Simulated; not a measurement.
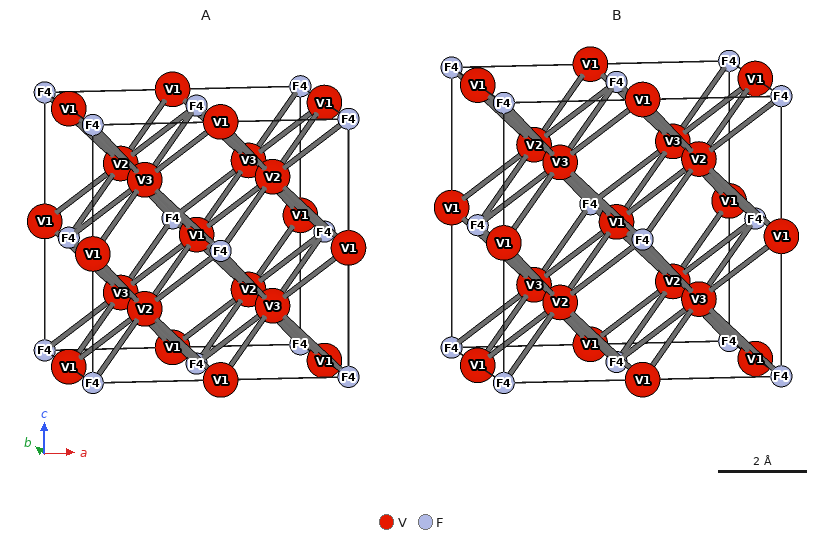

Two geometries of solid V3F (a generated structure, set up in Fm-3m) (coarse preliminary run), drawn at one scale. One is the start of a relaxation, the other its converged end. The picture is a ball-and-stick view of the conventional cell (4 times the calculation's cell), seen slightly off an axis. Lengths and directions refer to the drawn axes.

These are results of DFT PBE, scalar-relativistic, plane waves, PAW, not measurements. Set-up: plane-wave cutoff 420 eV; k-point mesh 6 × 6 × 6; occupations gaussian; smearing width 0.1 eV; collinear spin; cell and atoms relaxed; force threshold 0.04 eV/Å; at most 70 steps.

Which one is relaxed?

Answer. Structure A is the relaxed one. The energy falls by 0.881 eV per cell of the calculation in 4 accepted moves (5 points after the start). All forces vanish by symmetry, so only the cell relaxes. Pressure: −14.32 GPa at the start and −0.21 GPa at the end. At 1 point the geometry stayed and the basis and grid were re-selected for the new cell (energy shift of 9.4 meV per cell of the calculation at most each time). The atoms keep their places relative to the cell (all moves are under 0.005 Å). Cell: a = b = c 6.420 → 5.913 Å (−7.9 %). Volume −21.9 %. Near-neighbour distances that change, for instance: V2–V3 3.210 → 2.957 Å, V2–F4 2.780 → 2.561 Å, V1–V2 2.780 → 2.561 Å. The space group stays Fm-3m (No. 225). The program noted that the starting moments weren't kept. The run may lie on a higher electronic state than the lowest, so the end point isn't shown to be the ground-state structure.

The PBE cell relaxation behind this (4 atoms in its input) needed 46 s of wall time on one thread of Arm Neoverse V1, with a peak memory of 0.37 GiB. Launch command: `dft run input.yaml --threads 1 --pin off --max-ram 2560MiB --backend cpu --events-out ev --progress --plain --runs-dir out`. The host was shared with other jobs. The program was a development build.
